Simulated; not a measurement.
**AlB (singlet): inputs that go wrong at distance B1–Al2 = 6.936 Å**

2 inputs are run for AlB (singlet) as typed; the log has to tell whether the result can be used and what must change.

The runs use an electronic-structure code, Gaussian basis; the settings change from run to run.

19 further runs of the same task are left out: 1 for a known fault of the program, 13 that didn't finish, 5 set aside as unsound or not needed.

## (1) The system

The geometry derives from a PBE0/def2-TZVP stationary point (not a proven minimum). One bond is set to the value named and the two fragments are kept rigid.

2 atoms, charge 0, spin multiplicity 1.

Atoms are counted from 1 here; the program's logs count them from 0.

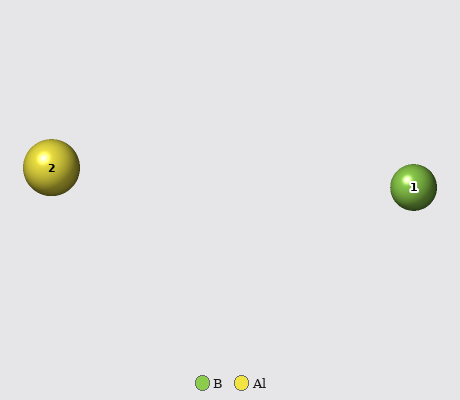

The geometry (boron green, aluminium yellow); atoms are numbered from 1 in the order of the file.

## (2) Try 1

Input file in.yaml:

```yaml
crystal:
  periodic: [false, false, false]
  atoms:
    - {symbol: B, position_ang: [0.000000, 0.000000, 0.000000]}
    - {symbol: Al, position_ang: [0.000000, 0.000000, 6.936000]}
basis:
  gaussian: {orbitals: cc-pVDZ, fitting: {mean_field: def2-universal-jkfit}}
correlation: {method: sc_nevpt2, electrons: outside_noble_gas, active_space: {window: {electrons: 2, orbitals: 2}}}
scf: {omitted_lower_state_checks: [cluster_reference]}
magnetization: {spin_polarized: true, initial_magnetization: 0}
```

Command:

```console
> dft run in.yaml --threads 1 --pin off --events-out ev --progress --plain --max-ram 2393MiB
```

What it wrote:

```text
Error: invalid value for `correlation.active_space`: it starts from restricted Hartree–Fock orbitals; set hamiltonian.xc: hf without magnetization.spin_polarized
```

Run time: 0.03 s. Hardware: 1 thread of Arm Neoverse V1, shared host.

What is wrong: The run was refused. An active space is asked on unrestricted orbitals. Cure: drop spin_polarized: true.

## (3) Try 2

Input file in.yaml:

```yaml
crystal:
  periodic: [false, false, false]
  atoms:
    - {symbol: B, position_ang: [0.000000, 0.000000, 0.000000]}
    - {symbol: Al, position_ang: [0.000000, 0.000000, 6.936000]}
basis:
  gaussian: {orbitals: cc-pVDZ}
correlation: {active_space: {window: {electrons: 2, orbitals: 2}, places: [1, 2]}}
scf: {omitted_lower_state_checks: [cluster_reference]}
```

Same command.

What it wrote:

```text
Error: invalid value for `correlation.active_space`: name one of window, places and ras
```

Run time: 0.03 s. Hardware: 1 thread of Arm Neoverse V1, shared host.

Diagnosis: The run was refused. The active space is defined twice. To mend it, keep one definition.

## (4) Summary

```
try                level    ended                                              cause    time
  1  NEVPT2(2,2)/cc-pVDZ  refused  an active space is asked on unrestricted orbitals  0.03 s
  2  CASSCF(2,2)/cc-pVDZ  refused                  the active space is defined twice  0.03 s
```

2 refused.
